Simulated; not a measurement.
## Energy of Ni along an even scaling of the cell

System: Ni (2 atoms in the cell).
Method: DFT, revPBE, plane waves (420 eV) with PAW, scalar-relativistic, spin-polarised.

The 5 runs differ only in the geometry, by an even scaling of the cell at fixed fractional positions.

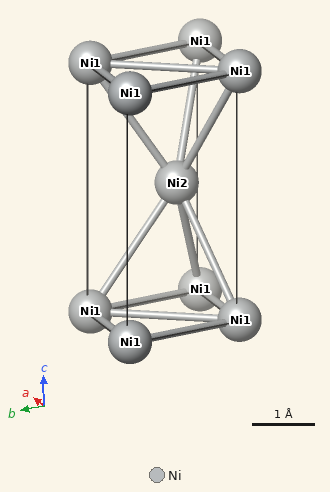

Figure 1. The structure of run 3 (ball-and-stick view of the cell of the calculation, seen at an oblique angle; atoms are numbered from 1 in the order of the input).

### Input of run 3
```yaml
crystal:
  lattice:
    - [-1.384012991, 1.681167087, 1.2336292404]
    - [1.681167087, -1.384012991, 1.2336292404]
    - [2.8668294151, 2.8668294151, -0.6893909693]
  atoms:
    - { symbol: Ni, position: [0.0416460737, 0.9583539263, 1.0], spin: 0.7 }
    - { symbol: Ni, position: [0.7083539263, 0.2916460737, 0.5], spin: 0.7 }
hamiltonian:
  xc: revpbe
  pseudopotentials:
    kind: paw
    paw:
      Ni: "pseudopotentials/Ni.paw"
basis:
  ecutwfc: 420
  fft_grid_basis: typed
kpoints:
  mp_grid: { grid: [16, 16, 9], shift: [0, 0, 0] }
magnetization:
  spin_polarized: true
scf:
  occupations: { method: fermi_dirac, width: 0.05 }
  lower_state_search: "off"
output:
  stress: true
```

Command:
```bash
dft run input.yaml --threads 2 --pin off --max-ram 5120MiB --backend cpu --events-out ev --progress --plain --runs-dir out
```

Lattice vectors (Å) and fractional positions of run 3:
```
  -1.384013    1.681167    1.233629
   1.681167   -1.384013    1.233629
   2.866829    2.866829   -0.689391
Ni  0.041646  0.958354  1.000000
Ni  0.708354  0.291646  0.500000
```

Run 4 differs from it as follows:
```diff
-    - [-1.384012991, 1.681167087, 1.2336292404]
-    - [1.681167087, -1.384012991, 1.2336292404]
-    - [2.8668294151, 2.8668294151, -0.6893909693]
+    - [-1.4199773547, 1.7248531687, 1.2656857969]
+    - [1.7248531687, -1.4199773547, 1.2656857969]
+    - [2.9413256059, 2.9413256059, -0.7073051853]
```

### Results, with one run withheld

```tsv
run	volume per atom (Å³)	free energy per atom, from the lowest run given (meV)	pressure (GPa)
1	9.816	117.37	31.84
2	10.708	11.09	8.22
3	11.154	0.00	0.07
4	12.047	?	?
5	12.493	72.16	−15.52
```

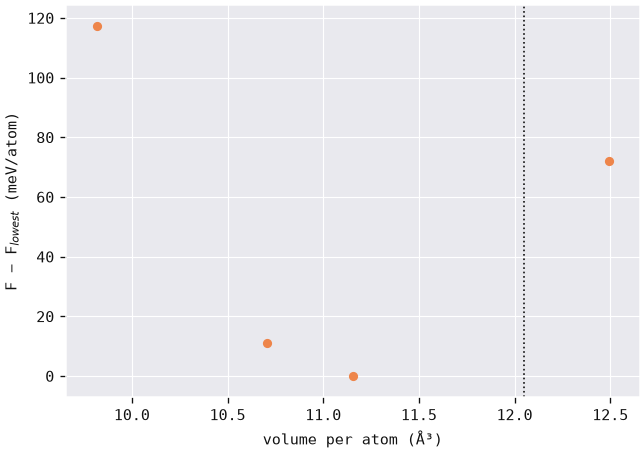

Figure 2. Free energy per atom of the runs given; the dotted line marks run 4.

Estimate the energy of run 4 from the others.

A quadratic polynomial in V^(−2/3) (the Birch–Murnaghan form), fitted to the 4 runs given, misses them by at most 0.58 meV per atom. With x = V^(−2/3) − 0.20250 Å⁻², it reads F = 1.6693 + 1797.9 x + 3.5826e+05 x² (meV per atom). At run 4 it gives 33.13 meV per atom, and the run itself gives 34.31. The slope of the fit gives a pressure −dF/dV of −11.73 GPa there, and the run prints −11.50 GPa. The two needn't agree exactly: the fit is approximate, and the printed stress is taken on a finite basis. The fit has its minimum at 11.181 Å³ per atom, where V d²F/dV² gives 183 GPa. Cell shape and fractional positions are held, so this is the stiffness under even scaling; the relaxed bulk modulus wasn't computed. So low a polynomial doesn't follow these energies more closely.

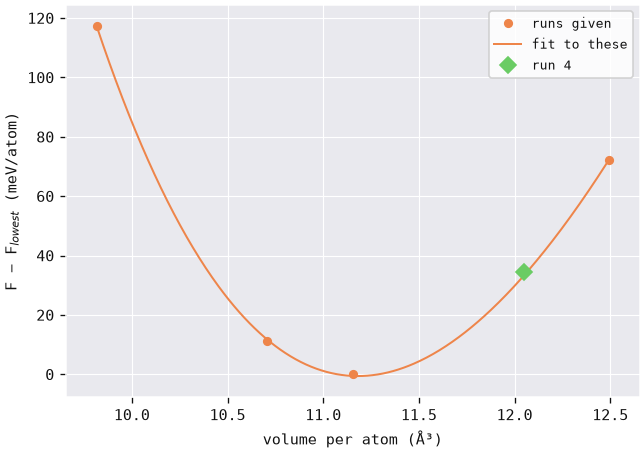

Figure 3. The fit and the withheld run.

### Output, shortened to warnings, some set-up lines, iterations and results (run 4)
```
Basis set: ecut = 420 eV, 465 PW (Γ)
Symmetry: 4 space group operations
k-points: 617 of 2304
Initial density: superposition of atomic densities (chi_scale 0.1, normalization cell)
[...]
SCF iter   1: F=—  HF=-11686.503254 eV  |F-HF|=—  |Δ(HF+E_count)|=         —  Δρ=3.85e-2 (↑3.85e-2 ↓2.75e-2)  dr2=5.49e-1  dr2_m=1.25e-2  M=1.214 μB ∫|m|=1.278 μB  β_m=0.30  …
SCF iter   2: F=—  HF=-11686.472712 eV  |F-HF|=—  |Δ(HF+E_count)|=   3.05e-2  Δρ=1.75e-2 (↑1.75e-2 ↓5.62e-3)  dr2=4.20e-2  dr2_m=2.12e-2  M=1.276 μB ∫|m|=1.357 μB  β_m=1.00  …
SCF iter   3: F=—  HF=-11686.472887 eV  |F-HF|=—  |Δ(HF+E_count)|=   1.75e-4  Δρ=9.82e-3 (↑9.82e-3 ↓3.11e-3)  dr2=2.27e-2  dr2_m=3.37e-3  M=1.271 μB ∫|m|=1.420 μB  β_m=1.00  …
SCF iter   4: F=—  HF=-11686.465262 eV  |F-HF|=—  |Δ(HF+E_count)|=   7.63e-3  Δρ=4.07e-3 (↑2.29e-3 ↓4.07e-3)  dr2=3.43e-4  dr2_m=2.07e-3  M=1.295 μB ∫|m|=1.465 μB  β_m=1.00  …
SCF iter   5: F=—  HF=-11686.469296 eV  |F-HF|=—  |Δ(HF+E_count)|=   4.03e-3  Δρ=3.01e-3 (↑1.21e-3 ↓3.01e-3)  dr2=3.77e-4  dr2_m=9.31e-4  M=1.316 μB ∫|m|=1.493 μB  β_m=1.00  …
[... 5 lines ...]
SCF iter  11: F=—  HF=-11686.483224 eV  |F-HF|=—  |Δ(HF+E_count)|=   1.68e-3  Δρ=4.35e-3 (↑3.21e-3 ↓4.35e-3)  dr2=7.65e-3  dr2_m=8.68e-5  M=1.402 μB ∫|m|=1.609 μB  β_m=0.52  …
SCF iter  12: F=—  HF=-11686.481767 eV  |F-HF|=—  |Δ(HF+E_count)|=   1.46e-3  Δρ=6.94e-5 (↑6.94e-5 ↓6.61e-5)  dr2=1.03e-6  dr2_m=5.92e-7  M=1.411 μB ∫|m|=1.618 μB  β_m=0.76  …
SCF iter  13: F=—  HF=-11686.481768 eV  |F-HF|=—  |Δ(HF+E_count)|=   8.63e-7  Δρ=3.79e-5 (↑3.79e-5 ↓3.23e-5)  dr2=4.20e-7  dr2_m=9.45e-8  M=1.411 μB ∫|m|=1.618 μB  β_m=0.88  …
SCF iter  14: F=-11686.481768 eV  HF=-11686.481768 eV  |F-HF|=4.69e-9  |Δ(HF+E_count)|=   1.52e-7  Δρ=9.78e-6 (↑2.42e-6 ↓9.78e-6)  dr2=1.11e-8  dr2_m=5.03e-9  M=1.411 μB …
SCF 1 converged in 14 iterations: F = -11686.481768 eV  dr2 = 1.11e-8
SCF converged after 14 iterations
Magnetization: 1.4112 μB (18.7056 up, 17.2944 down)
Absolute magnetization: 1.6203 μB (∫|ρ↑−ρ↓|, with the PAW one-centre terms)
Spin contamination: 0.0190 ħ² per cell (⟨S²⟩ above its minimum at these occupations)
Per-site moments (μB) at R_I (Å): [(0.7495262730953902, 1.0592028683345132), (0.7495262730953894, 1.0592028683345132)]
Free energy (F): -11686.481768 eV
Harris-Foulkes:  -11686.481768 eV  (|F-HF|=4.69e-9)
Internal energy: -11686.441521 eV  (E = F + TS)
E sigma→0 (E₀):  -11686.461645 eV
Entropy (-TS):   -0.040247 eV (-20.124 meV/atom)
Fermi energy:    16.116158 eV
--- Per-component energies (eV) ---
  E_band       = -637.759507
  E_kinetic    = 560.155186
  E_local      = -7209.101428  (includes V_loc(G=0)·N_el)
  E_nonlocal   = 1273.617003
  E_hartree    = 3003.663827
  E_xc         = -167.586570
  E_vxc        = -215.751032  (∫ρ·V_xc dr)
  E_paw        = -3269.128461  (= ΣΔE_a)
  E_vpaw       = -1054.018867  (= ΣTr[D̂ρ^β])
  E_aug_tail   = 0.000954  (compensation charges beyond the density's cutoff)
  E_ewald      = -5877.999068
  E_core_change = -0.062964  (= ΣΔE_core)
  E_smearing   = -0.040247  (= −TS)
  E_closure    = -0.000000  (closes the sum)
  Σ components = -11686.481768   (vs F -11686.481768, Δ=0.00e0)
--- Stress (GPa, compression-positive) ---
      -11.549018      -0.173638       0.032411
       -0.173638     -11.549018       0.032411
        0.032411       0.032411     -11.389637
  P = ⅓ Tr σ = -11.4959 GPa (-114.959 kbar)
```

Cost: 5 timed runs behind this (revPBE equation of state; inputs of 2 atoms) took 26 to 33 s of wall time each (median 28 s), on 2 threads of Intel Xeon Platinum 8488C (Sapphire Rapids). The hosts were shared with other jobs. The program was a development build.
